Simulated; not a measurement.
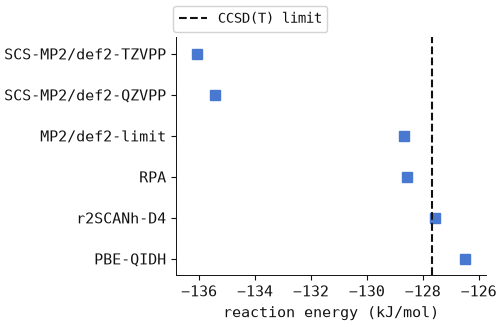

Electronic reaction energy of CH₅AlOSe ([OH][AlH][CH2][SeH]) + CH₃FO (OCF) → CH₄AlFO₂ ([OH][AlH][O]CF) + CH₄Se (C[SeH]) (SMILES in brackets) at several levels (functionals in def2-TZVPP unless a basis is named), isolated molecules at PBE0-D4 triple-zeta geometries, minima by their frequencies, no zero-point or thermal terms. The line is frozen-core CCSD(T) at the basis limit (MP2 extrapolated from triple and quadruple zeta, plus CCSD(T) less MP2 in a smaller set). RPA and PBE-QIDH hold a correlation term that converges slowly with the basis, so part of the distance to the limit is basis error. No dispersion term is added to PBE-QIDH. The distance of SCS-MP2/def2-TZVPP and SCS-MP2/def2-QZVPP to the limit includes basis error.

**Which level comes closest to the line (CCSD(T) limit), and which misses most?**

Closest r2SCANh-D4 (−127.6 kJ/mol), against −127.7 kJ/mol; farthest SCS-MP2/def2-TZVPP (−136.1 kJ/mol).

**Give the values.**

```
             level  kJ/mol  less CCSD(T) limit
SCS-MP2/def2-TZVPP  −136.1                −8.4
SCS-MP2/def2-QZVPP  −135.4                −7.7
    MP2/def2-limit  −128.7                −1.0
               RPA  −128.6                −0.9
        r2SCANh-D4  −127.6                 0.1
          PBE-QIDH  −126.5                 1.2
     CCSD(T) limit  −127.7                 0.0
```

Known limits of this run: no scalar relativity up to krypton; outer-core shells are correlated without core-valence functions, which makes the correlated values less sure; one conformer of each flexible molecule.
